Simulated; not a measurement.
# Single-point calculation of Ge2H4O2

The run: single-point calculation of Ge2H4O2. Method and program: PBE/def2-SVP, RKS, dispersion D3(BJ)-ATM.

The geometry comes from this level: GFN2-xTB.

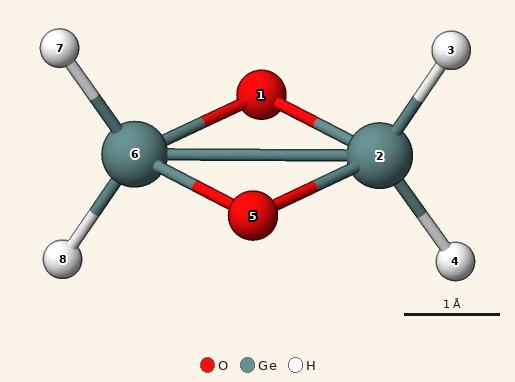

*The input geometry (ball-and-stick view, seen at a tilt; atoms are numbered from 1 in the order of the input). Sticks mark near contacts.*

**Input**
```yaml
basis:
  gaussian:
    orbitals: def2-SVP
crystal:
  periodic: [false, false, false]
  atoms:
    - symbol: O
      position_ang: [0.176150, -1.135660, -0.512830]
    - symbol: Ge
      position_ang: [1.041140, 0.441790, -0.620140]
    - symbol: H
      position_ang: [0.923910, 1.047600, -1.991780]
    - symbol: H
      position_ang: [2.408410, 0.370190, 0.001300]
    - symbol: O
      position_ang: [-0.171270, 1.131620, 0.517190]
    - symbol: Ge
      position_ang: [-1.040870, -0.443690, 0.620840]
    - symbol: H
      position_ang: [-2.405900, -0.365080, -0.007140]
    - symbol: H
      position_ang: [-0.931580, -1.046760, 1.992540]
total_charge: 0
hamiltonian:
  xc: pbe
  dispersion: d3bjatm
```

Hardware: 1 thread of Intel Xeon @ 2.70GHz, 189 GiB of memory available, shared host.

Launched with:
```bash
dft run input.yaml --threads 1 --pin off --max-ram 2610MiB --events-out events.jsonl --progress --plain --runs-dir runs
```

**Log**
```
Functional definition: PBE
  name "PBE"
  parameter kappa = 0.804
  parameter beta = 0.06672455060314922
  exchange = pbe_x(kappa = kappa, mu = beta*pi^2/3)
  correlation = pbe_c(beta = beta)
1220 factors; their error is unknown
mean field evaluation 1: about -117146.3864 eV, gradient 8.3e1 eV
mean field evaluation 2: about -116971.8339 eV, gradient 2.3e2 eV
mean field evaluation 4: about -117157.3378 eV, gradient 1.9e1 eV
mean field evaluation 8: about -117157.7689 eV, gradient 2.5e-1 eV
mean field evaluation 16: about -117157.7018 eV, gradient 6.7e-5 eV
mean field -117157.70182900 eV, -4305.4661298733 hartree, gradient 6.7e-5 eV, S^2 0.000000; 0 other end points of the search recorded, 0 dependent functions left out
reference -117157.70186676 eV, -4305.4661312609 hartree; 42, 42 occupied and 70, 70 virtual orbitals, 1220 factors
Total energy: -117157.86210152 eV, -4305.4720197799 hartree
```

**Results in brief**

| quantity | value |
| --- | --- |
| outcome | converged |
| total energy | −4305.472020 hartree |
| SCF energy | −4305.466131 hartree |
| dispersion energy | −0.005889 hartree |
| basis functions | 112 |
| SCF solution under orbital rotations | stable |
| wall time | 3.9 s |
| peak memory | 0.16 GiB |
